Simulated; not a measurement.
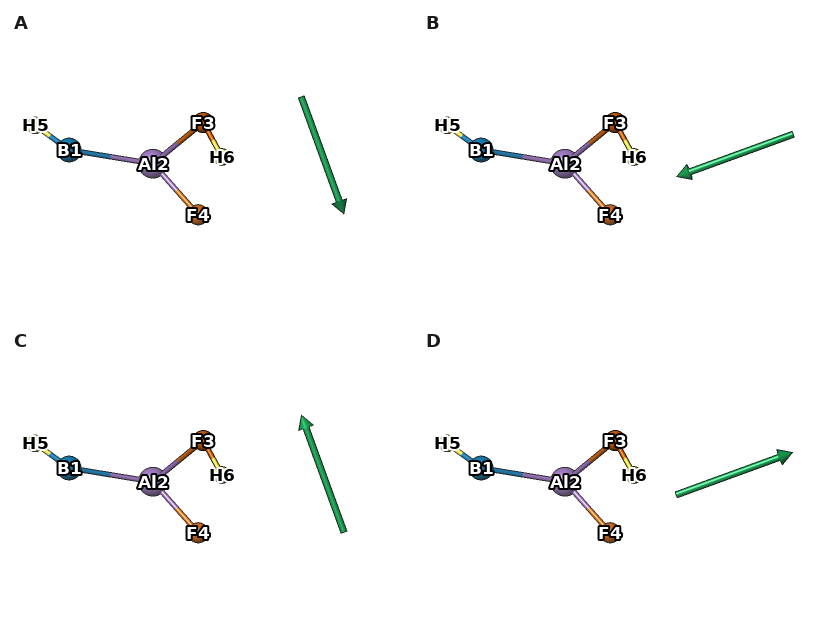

The same molecule four times, each with an arrow. The geometry was computed by an optimisation with PBE0-D4/def2-TZVP. No frequency run is at hand to confirm it as a minimum. Method: RKS PBE0-D4/def2-TZVP.

Which arrow points along the dipole moment, from the negative to the positive end?

Answer. D. The dipole moment is 1.63 D; it points from the side of H5 to the side of H6 (the outermost atoms at the two ends).

The PBE0-D4/def2-TZVP run behind this (6 atoms in its input) took 46 s of wall time on 2 threads of Intel Xeon Platinum 8259CL. The host was shared with other jobs. The program was a development build.
